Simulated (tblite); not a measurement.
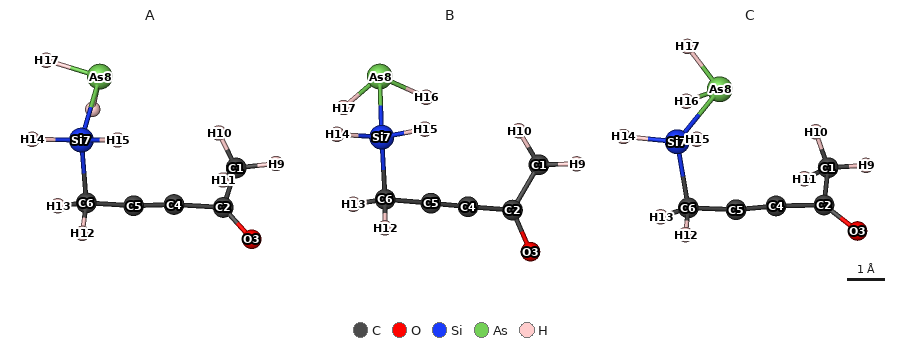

3 geometries from one relaxation of C$_{5}$H$_{9}$AsOSi, in shuffled order. Style: ball-and-stick. Shown at a tilt.

Computed with GFN2-xTB geometry optimisation, gas phase in tblite 0.8.0. 

Question: Order the frames from highest to lowest energy.

Answer: B, A, C. They are steps 0, 109, 198, at +42.1 kJ/mol, +7.63 kJ/mol relative to the last. Over 198 geometry steps the energy falls by 42.1 kJ/mol. The largest move after the best rigid fit is that of H17, 2.38 Å. Largest moves by element: H 2.38 Å, O 1.40 Å, As 1.14 Å, C 0.53 Å, Si 0.27 Å. Some distances before and after: C6–Si7 1.864 → 1.934 Å, As8–H17 1.565 → 1.501 Å, C2–O3 1.263 → 1.209 Å, As8–H16 1.554 → 1.502 Å. Bond angles that change, for instance: As8–Si7–H14 109.5° → 118.3°, C1–C2–C4 120.9° → 112.6°, C4–C5–C6 178.8° → 173.2°. Among other motions, groups turn about Si7–As8 by about 115°, C1–C2 by about 55°, C6–Si7 by about 25°.

Timing: the GFN2-xTB geometry optimisation behind this (17 atoms in its input) took 4.3 s of wall time on one thread of Intel Xeon at 2.7 GHz, with a peak memory of 0.18 GiB. The host was shared, so the time is rough.
